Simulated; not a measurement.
# Run report: AlSi62 (charge +1), geometry relaxation (part 4 of 4)

The same run, continued: AlSi62 (defect cell, 63 atoms in the cell, total charge +1); DFT PBE, scalar-relativistic, plane waves, PAW, PAW set soft_1, no spin polarisation; cutoff 420 eV, 1×1×1 k-mesh, Fermi–Dirac smearing of 0.02 eV. It belongs to a series of runs on one base structure; here: end point B relaxed.

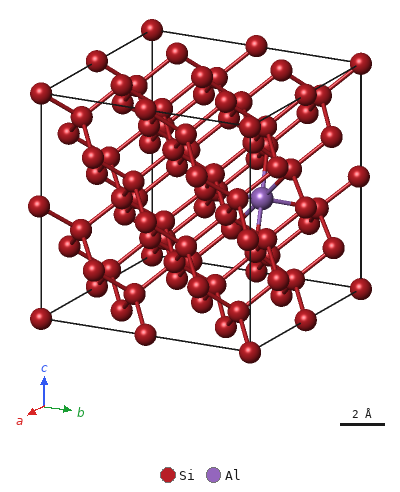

*The geometry at step 9 of the log (ball-and-stick view of the cell of the calculation, seen at an oblique angle).*

Trajectory as extended XYZ, continued:
```
63
Lattice="10.8600 0.0000 0.0000 0.0000 10.8600 0.0000 0.0000 0.0000 10.8600" Properties=species:S:1:pos:R:3:forces:R:3 step=6 energy=-39955.32038
Si    5.4469    0.0084    0.0110   -0.0072   0.0113  -0.0023
Si    6.7655    1.3919    1.3795    0.0043  -0.0029  -0.0043
Si    8.1390    2.7210    0.0060    0.0002  -0.0002  -0.0002
Si    9.4681    4.0945    1.3795    0.0029  -0.0043  -0.0043
Si    8.1340    0.0084    2.6981    0.0023   0.0113   0.0072
Si    9.5056    1.3544    4.0833    0.0045  -0.0045   0.0018
Si    0.0083   -0.0083   -0.0228   -0.0027   0.0027  -0.0029
Si    1.3381    1.3696    1.3500   -0.0186  -0.0018  -0.0033
Si    2.7105    2.7342    0.0192    0.0150  -0.0014  -0.0014
Si    4.0415    4.1517    1.4367   -0.0167   0.0067   0.0067
Si    5.4057    5.4543    0.0335    0.0113  -0.0113  -0.0044
Si    6.7083    6.8185    1.4367   -0.0067   0.0167   0.0067
Si    8.1258    8.1495    0.0192    0.0014  -0.0150  -0.0014
Si    9.4904    9.5219    1.3500    0.0018   0.0186  -0.0033
Si    2.7021    0.0160    2.7061    0.0125  -0.0038   0.0040
Si    4.0644    1.3630    4.0806   -0.0017   0.0062   0.0017
Si    5.4057    2.7485    2.7393    0.0113  -0.0044  -0.0113
Si    6.7083    4.1517    4.1035   -0.0067   0.0067   0.0167
Si    8.1115    5.4543    2.7393    0.0044  -0.0113  -0.0113
Si    9.4970    6.7956    4.0806   -0.0062   0.0017   0.0017
Si    5.4389    0.0160    5.4429   -0.0040  -0.0038  -0.0125
Si    6.7950    1.3696    6.8069    0.0033  -0.0018   0.0186
Si    8.1258    2.7342    5.4345    0.0014  -0.0014  -0.0150
Si    9.4904    4.0650    6.8069    0.0018  -0.0033   0.0186
Si    8.1678   -0.0083    8.1367    0.0029   0.0027   0.0027
Si    9.4972    1.3628    9.5078   -0.0010   0.0010   0.0010
Si   -0.0084    5.4131    0.0110   -0.0113   0.0072  -0.0023
Si    1.3469    6.8077    1.3752   -0.0045  -0.0086  -0.0074
Si    2.7099    8.1501    0.0030   -0.0067   0.0067  -0.0069
Si    4.0523    9.5131    1.3752    0.0086   0.0045  -0.0074
Si   -0.0084    2.7260    2.6981   -0.0113  -0.0023   0.0072
Si    1.3469    4.0902    4.0927   -0.0045  -0.0074  -0.0086
Si    2.7079    5.5438    2.8288   -0.0159   0.0168   0.0168
Al    3.1484    7.7116    4.9966    0.0798  -0.0798  -0.0798
Si    5.3162    8.1521    2.8288   -0.0168   0.0159   0.0168
Si    6.7698    9.5131    4.0927    0.0074   0.0045  -0.0086
Si    0.0619   -0.0619    5.4052    0.0144  -0.0144   0.0045
Si    1.3662    1.3319    6.7788   -0.0114   0.0089   0.0114
Si    2.7099    2.7180    5.4351   -0.0067  -0.0069   0.0067
Si    4.0523    4.0902    6.7981    0.0086  -0.0074   0.0045
Si    5.3162    5.5438    5.4371   -0.0168   0.0168   0.0159
Si    6.7698    6.8077    6.7981    0.0074  -0.0086   0.0045
Si    8.1420    8.1501    5.4351    0.0069   0.0067   0.0067
Si    9.5281    9.4938    6.7788   -0.0089   0.0114   0.0114
Si    2.7398   -0.0619    8.0831   -0.0045  -0.0144  -0.0144
Si    4.0617    1.3544    9.4994   -0.0018  -0.0045  -0.0045
Si    5.4469    2.7260    8.1534   -0.0072  -0.0023   0.0113
Si    6.7655    4.0945    9.5369    0.0043  -0.0043  -0.0029
Si    8.1340    5.4131    8.1534    0.0023   0.0072   0.0113
Si    9.5056    6.7983    9.4994    0.0045   0.0018  -0.0045
Si   -0.0160    8.1579    2.7061    0.0038  -0.0125   0.0040
Si    1.4420    9.4180    4.0374   -0.0087   0.0087   0.0076
Si   -0.0160    5.4211    5.4429    0.0038   0.0040  -0.0125
Si    1.4420    6.7524    6.7030   -0.0087   0.0076   0.0087
Si    4.1076    9.4180    6.7030   -0.0076   0.0087   0.0087
Si    0.0083    2.6922    8.1367   -0.0027  -0.0029   0.0027
Si    1.3381    4.0650    9.5146   -0.0186  -0.0033  -0.0018
Si    2.7021    5.4211    8.1610    0.0125   0.0040  -0.0038
Si    4.0644    6.7956    9.5080   -0.0017   0.0017   0.0062
Si    5.4389    8.1579    8.1610   -0.0040  -0.0125  -0.0038
Si    6.7950    9.5219    9.5146    0.0033   0.0186  -0.0018
Si    0.0619    8.1202    8.0831    0.0144   0.0045  -0.0144
Si    1.3662    9.4938    9.4769   -0.0114   0.0114   0.0089
63
Lattice="10.8600 0.0000 0.0000 0.0000 10.8600 0.0000 0.0000 0.0000 10.8600" Properties=species:S:1:pos:R:3:forces:R:3 step=7 energy=-39955.34684
Si    5.4435    0.0166    0.0085   -0.0029  -0.0143   0.0007
Si    6.7652    1.3954    1.3798   -0.0130   0.0196   0.0130
Si    8.1373    2.7227    0.0077    0.0024  -0.0024  -0.0024
Si    9.4646    4.0948    1.3798   -0.0196   0.0130   0.0130
Si    8.1365    0.0166    2.7015   -0.0007  -0.0143   0.0029
Si    9.5107    1.3493    4.0897   -0.0115   0.0115  -0.0074
Si    0.0046   -0.0046   -0.0222    0.0092  -0.0092   0.0034
Si    1.3315    1.3702    1.3530   -0.0037   0.0034   0.0049
Si    2.7116    2.7359    0.0209   -0.0020   0.0067   0.0067
Si    4.0310    4.1630    1.4480    0.0022   0.0073   0.0073
Si    5.4069    5.4531    0.0409   -0.0157   0.0157   0.0141
Si    6.6970    6.8290    1.4480   -0.0073  -0.0022   0.0073
Si    8.1241    8.1484    0.0209   -0.0067   0.0020   0.0067
Si    9.4898    9.5285    1.3530   -0.0034   0.0037   0.0049
Si    2.7044    0.0145    2.7090    0.0091  -0.0076   0.0036
Si    4.0649    1.3691    4.0801   -0.0054  -0.0152   0.0054
Si    5.4069    2.7559    2.7381   -0.0157   0.0141   0.0157
Si    6.6970    4.1630    4.1140   -0.0073   0.0073  -0.0022
Si    8.1041    5.4531    2.7381   -0.0141   0.0157   0.0157
Si    9.4909    6.7951    4.0801    0.0152   0.0054   0.0054
Si    5.4360    0.0145    5.4406   -0.0036  -0.0076  -0.0091
Si    6.7920    1.3702    6.8135   -0.0049   0.0034   0.0037
Si    8.1241    2.7359    5.4334   -0.0067   0.0067   0.0020
Si    9.4898    4.0680    6.8135   -0.0034   0.0049   0.0037
Si    8.1672   -0.0046    8.1404   -0.0034  -0.0092  -0.0092
Si    9.4944    1.3656    9.5106   -0.0077   0.0077   0.0077
Si   -0.0166    5.4165    0.0085    0.0143   0.0029   0.0007
Si    1.3393    6.8059    1.3692    0.0062  -0.0052   0.0166
Si    2.7060    8.1540    0.0019    0.0030  -0.0030   0.0139
Si    4.0541    9.5207    1.3692    0.0052  -0.0062   0.0166
Si   -0.0166    2.7235    2.7015    0.0143   0.0007   0.0029
Si    1.3393    4.0842    4.0909    0.0062   0.0166  -0.0052
Si    2.6936    5.5627    2.8477    0.0003  -0.0085  -0.0085
Al    3.2610    7.5990    4.8840    0.0607  -0.0607  -0.0607
Si    5.2973    8.1664    2.8477    0.0085  -0.0003  -0.0085
Si    6.7758    9.5207    4.0909   -0.0166  -0.0062  -0.0052
Si    0.0742   -0.0742    5.4081   -0.0069   0.0069  -0.0161
Si    1.3613    1.3329    6.7837    0.0214  -0.0136  -0.0214
Si    2.7060    2.7169    5.4390    0.0030   0.0139  -0.0030
Si    4.0541    4.0842    6.8057    0.0052   0.0166  -0.0062
Si    5.2973    5.5627    5.4514    0.0085  -0.0085  -0.0003
Si    6.7758    6.8059    6.8057   -0.0166  -0.0052  -0.0062
Si    8.1431    8.1540    5.4390   -0.0139  -0.0030  -0.0030
Si    9.5271    9.4987    6.7837    0.0136  -0.0214  -0.0214
Si    2.7369   -0.0742    8.0708    0.0161   0.0069   0.0069
Si    4.0553    1.3493    9.4943    0.0074   0.0115   0.0115
Si    5.4435    2.7235    8.1616   -0.0029   0.0007  -0.0143
Si    6.7652    4.0948    9.5404   -0.0130   0.0130   0.0196
Si    8.1365    5.4165    8.1616   -0.0007   0.0029  -0.0143
Si    9.5107    6.8047    9.4943   -0.0115  -0.0074   0.0115
Si   -0.0145    8.1556    2.7090    0.0076  -0.0091   0.0036
Si    1.4622    9.3978    4.0477   -0.0051   0.0051   0.0115
Si   -0.0145    5.4240    5.4406    0.0076   0.0036  -0.0091
Si    1.4622    6.7627    6.6828   -0.0051   0.0115   0.0051
Si    4.0973    9.3978    6.6828   -0.0115   0.0051   0.0051
Si    0.0046    2.6928    8.1404    0.0092   0.0034  -0.0092
Si    1.3315    4.0680    9.5152   -0.0037   0.0049   0.0034
Si    2.7044    5.4240    8.1595    0.0091   0.0036  -0.0076
Si    4.0649    6.7951    9.5141   -0.0054   0.0054  -0.0152
Si    5.4360    8.1556    8.1595   -0.0036  -0.0091  -0.0076
Si    6.7920    9.5285    9.5152   -0.0049   0.0037   0.0034
Si    0.0742    8.1231    8.0708   -0.0069  -0.0161   0.0069
Si    1.3613    9.4987    9.4779    0.0214  -0.0214  -0.0136
63
Lattice="10.8600 0.0000 0.0000 0.0000 10.8600 0.0000 0.0000 0.0000 10.8600" Properties=species:S:1:pos:R:3:forces:R:3 step=9 energy=-39955.35898
Si    5.4454    0.0162    0.0100   -0.0211   0.0187   0.0043
Si    6.7568    1.4027    1.3882    0.0117  -0.0046  -0.0117
Si    8.1293    2.7307    0.0157   -0.0022   0.0022   0.0022
Si    9.4573    4.1032    1.3882    0.0046  -0.0117  -0.0117
Si    8.1350    0.0162    2.6996   -0.0043   0.0187   0.0211
Si    9.5101    1.3499    4.0822   -0.0007   0.0007  -0.0070
Si    0.0038   -0.0038   -0.0242    0.0032  -0.0032  -0.0006
Si    1.3300    1.3691    1.3532    0.0032  -0.0011  -0.0021
Si    2.7176    2.7361    0.0211   -0.0156   0.0103   0.0103
Si    4.0247    4.1699    1.4549   -0.0022  -0.0017  -0.0017
Si    5.3986    5.4614    0.0489    0.0035  -0.0035  -0.0056
Si    6.6901    6.8353    1.4549    0.0017   0.0022  -0.0017
Si    8.1239    8.1424    0.0211   -0.0103   0.0156   0.0103
Si    9.4909    9.5300    1.3532    0.0011  -0.0032  -0.0021
Si    2.7079    0.0118    2.7134   -0.0098  -0.0007   0.0026
Si    4.0591    1.3718    4.0859   -0.0042   0.0066   0.0042
Si    5.3986    2.7639    2.7464    0.0035  -0.0056  -0.0035
Si    6.6901    4.1699    4.1203    0.0017  -0.0017   0.0022
Si    8.0961    5.4614    2.7464    0.0056  -0.0035  -0.0035
Si    9.4882    6.8009    4.0859   -0.0066   0.0042   0.0042
Si    5.4316    0.0118    5.4371   -0.0026  -0.0007   0.0098
Si    6.7918    1.3691    6.8150    0.0021  -0.0011  -0.0032
Si    8.1239    2.7361    5.4274   -0.0103   0.0103   0.0156
Si    9.4909    4.0682    6.8150    0.0011  -0.0021  -0.0032
Si    8.1692   -0.0038    8.1412    0.0006  -0.0032  -0.0032
Si    9.4869    1.3731    9.5181    0.0134  -0.0134  -0.0134
Si   -0.0162    5.4146    0.0100   -0.0187   0.0211   0.0043
Si    1.3351    6.8021    1.3699    0.0051  -0.0099  -0.0013
Si    2.7019    8.1581    0.0090    0.0067  -0.0067  -0.0040
Si    4.0579    9.5249    1.3699    0.0099  -0.0051  -0.0013
Si   -0.0162    2.7250    2.6996   -0.0187   0.0043   0.0211
Si    1.3351    4.0849    4.0871    0.0051  -0.0013  -0.0099
Si    2.6850    5.5697    2.8547   -0.0040  -0.0095  -0.0095
Al    3.3658    7.4942    4.7792    0.0067  -0.0067  -0.0067
Si    5.2903    8.1750    2.8547    0.0095   0.0040  -0.0095
Si    6.7751    9.5249    4.0871    0.0013  -0.0051  -0.0099
Si    0.0755   -0.0755    5.4048   -0.0002   0.0002  -0.0081
Si    1.3625    1.3312    6.7825    0.0025  -0.0010  -0.0025
Si    2.7019    2.7240    5.4431    0.0067  -0.0040  -0.0067
Si    4.0579    4.0849    6.8099    0.0099  -0.0013  -0.0051
Si    5.2903    5.5697    5.4600    0.0095  -0.0095   0.0040
Si    6.7751    6.8021    6.8099    0.0013  -0.0099  -0.0051
Si    8.1360    8.1581    5.4431    0.0040  -0.0067  -0.0067
Si    9.5288    9.4975    6.7825    0.0010  -0.0025  -0.0025
Si    2.7402   -0.0755    8.0695    0.0081   0.0002   0.0002
Si    4.0629    1.3499    9.4949    0.0070   0.0007   0.0007
Si    5.4454    2.7250    8.1612   -0.0211   0.0043   0.0187
Si    6.7568    4.1032    9.5477    0.0117  -0.0117  -0.0046
Si    8.1350    5.4146    8.1612   -0.0043   0.0211   0.0187
Si    9.5101    6.7972    9.4949   -0.0007  -0.0070   0.0007
Si   -0.0118    8.1521    2.7134    0.0007   0.0098   0.0026
Si    1.4712    9.3888    4.0584    0.0019  -0.0019   0.0050
Si   -0.0118    5.4284    5.4371    0.0007   0.0026   0.0098
Si    1.4712    6.7734    6.6738    0.0019   0.0050  -0.0019
Si    4.0866    9.3888    6.6738   -0.0050  -0.0019  -0.0019
Si    0.0038    2.6908    8.1412    0.0032  -0.0006  -0.0032
Si    1.3300    4.0682    9.5141    0.0032  -0.0021  -0.0011
Si    2.7079    5.4284    8.1568   -0.0098   0.0026  -0.0007
Si    4.0591    6.8009    9.5168   -0.0042   0.0042   0.0066
Si    5.4316    8.1521    8.1568   -0.0026   0.0098  -0.0007
Si    6.7918    9.5300    9.5141    0.0021  -0.0032  -0.0011
Si    0.0755    8.1198    8.0695   -0.0002  -0.0081   0.0002
Si    1.3625    9.4975    9.4762    0.0025  -0.0025  -0.0010
63
Lattice="10.8600 0.0000 0.0000 0.0000 10.8600 0.0000 0.0000 0.0000 10.8600" Properties=species:S:1:pos:R:3:forces:R:3 step=10 energy=-39955.35973
Si    5.4373    0.0238    0.0105    0.0132  -0.0101  -0.0065
Si    6.7617    1.4024    1.3833   -0.0121   0.0027   0.0121
Si    8.1362    2.7238    0.0088    0.0016  -0.0016  -0.0016
Si    9.4576    4.0983    1.3833   -0.0027   0.0121   0.0121
Si    8.1345    0.0238    2.7077    0.0065  -0.0101  -0.0132
Si    9.5054    1.3546    4.0919   -0.0020   0.0020   0.0065
Si    0.0073   -0.0073   -0.0237   -0.0035   0.0035   0.0003
Si    1.3234    1.3695    1.3595   -0.0028  -0.0018   0.0046
Si    2.7056    2.7413    0.0263    0.0176  -0.0032  -0.0032
Si    4.0270    4.1677    1.4527   -0.0075   0.0055   0.0055
Si    5.4020    5.4580    0.0454    0.0012  -0.0012   0.0074
Si    6.6923    6.8330    1.4527   -0.0055   0.0075   0.0055
Si    8.1187    8.1544    0.0263    0.0032  -0.0176  -0.0032
Si    9.4905    9.5366    1.3595    0.0018   0.0028   0.0046
Si    2.7056    0.0101    2.7151    0.0159  -0.0024   0.0014
Si    4.0602    1.3712    4.0848    0.0056  -0.0045  -0.0056
Si    5.4020    2.7604    2.7430    0.0012   0.0074  -0.0012
Si    6.6923    4.1677    4.1180   -0.0055   0.0055   0.0075
Si    8.0996    5.4580    2.7430   -0.0074  -0.0012  -0.0012
Si    9.4888    6.7998    4.0848    0.0045  -0.0056  -0.0056
Si    5.4299    0.0101    5.4394   -0.0014  -0.0024  -0.0159
Si    6.7855    1.3695    6.8216   -0.0046  -0.0018   0.0028
Si    8.1187    2.7413    5.4394    0.0032  -0.0032  -0.0176
Si    9.4905    4.0745    6.8216    0.0018   0.0046   0.0028
Si    8.1687   -0.0073    8.1377   -0.0003   0.0035   0.0035
Si    9.4946    1.3654    9.5104   -0.0088   0.0088   0.0088
Si   -0.0238    5.4227    0.0105    0.0101  -0.0132  -0.0065
Si    1.3342    6.8015    1.3694    0.0008   0.0052   0.0047
Si    2.7045    8.1555    0.0090    0.0006  -0.0006   0.0006
Si    4.0585    9.5258    1.3694   -0.0052  -0.0008   0.0047
Si   -0.0238    2.7255    2.7077    0.0101  -0.0065  -0.0132
Si    1.3342    4.0844    4.0865    0.0008   0.0047   0.0052
Si    2.6830    5.5655    2.8505   -0.0028  -0.0053  -0.0053
Al    3.3922    7.4678    4.7528   -0.0047   0.0047   0.0047
Si    5.2945    8.1770    2.8505    0.0053   0.0028  -0.0053
Si    6.7756    9.5258    4.0865   -0.0047  -0.0008   0.0052
Si    0.0768   -0.0768    5.4030   -0.0035   0.0035   0.0092
Si    1.3655    1.3302    6.7795    0.0018   0.0042  -0.0018
Si    2.7045    2.7240    5.4405    0.0006   0.0006  -0.0006
Si    4.0585    4.0844    6.8108   -0.0052   0.0047  -0.0008
Si    5.2945    5.5655    5.4620    0.0053  -0.0053   0.0028
Si    6.7756    6.8015    6.8108   -0.0047   0.0052  -0.0008
Si    8.1360    8.1555    5.4405   -0.0006  -0.0006  -0.0006
Si    9.5298    9.4945    6.7795   -0.0042  -0.0018  -0.0018
Si    2.7420   -0.0768    8.0682   -0.0092   0.0035   0.0035
Si    4.0531    1.3546    9.4996   -0.0065   0.0020   0.0020
Si    5.4373    2.7255    8.1688    0.0132  -0.0065  -0.0101
Si    6.7617    4.0983    9.5474   -0.0121   0.0121   0.0027
Si    8.1345    5.4227    8.1688    0.0065  -0.0132  -0.0101
Si    9.5054    6.8069    9.4996   -0.0020   0.0065   0.0020
Si   -0.0101    8.1544    2.7151    0.0024  -0.0159   0.0014
Si    1.4764    9.3836    4.0643   -0.0104   0.0104  -0.0060
Si   -0.0101    5.4301    5.4394    0.0024   0.0014  -0.0159
Si    1.4764    6.7793    6.6686   -0.0104  -0.0060   0.0104
Si    4.0807    9.3836    6.6686    0.0060   0.0104   0.0104
Si    0.0073    2.6913    8.1377   -0.0035   0.0003   0.0035
Si    1.3234    4.0745    9.5145   -0.0028   0.0046  -0.0018
Si    2.7056    5.4301    8.1551    0.0159   0.0014  -0.0024
Si    4.0602    6.7998    9.5162    0.0056  -0.0056  -0.0045
Si    5.4299    8.1544    8.1551   -0.0014  -0.0159  -0.0024
Si    6.7855    9.5366    9.5145   -0.0046   0.0028  -0.0018
Si    0.0768    8.1180    8.0682   -0.0035   0.0092   0.0035
Si    1.3655    9.4945    9.4752    0.0018  -0.0018   0.0042
```

Summary:

```tsv
quantity	value
outcome	converged
electrons treated	250
free energy	−39955.3597 eV
Fermi energy	6.240 eV
final volume	1280.82 Å³
largest force (length of the vector) at the end	0.018 eV/Å
hardware	4 threads of Arm Neoverse V2, 24 GiB of memory available, shared host
wall time	40 s (CPU time 2.5 min)
peak memory	1.1 GiB
```

Remarks:

The cell is charged and computed with a neutralising background, so its energy and pressure depend on the cell and aren't those of a real crystal. The k-point mesh may be coarse for a cell of this size, so the results may not be converged.
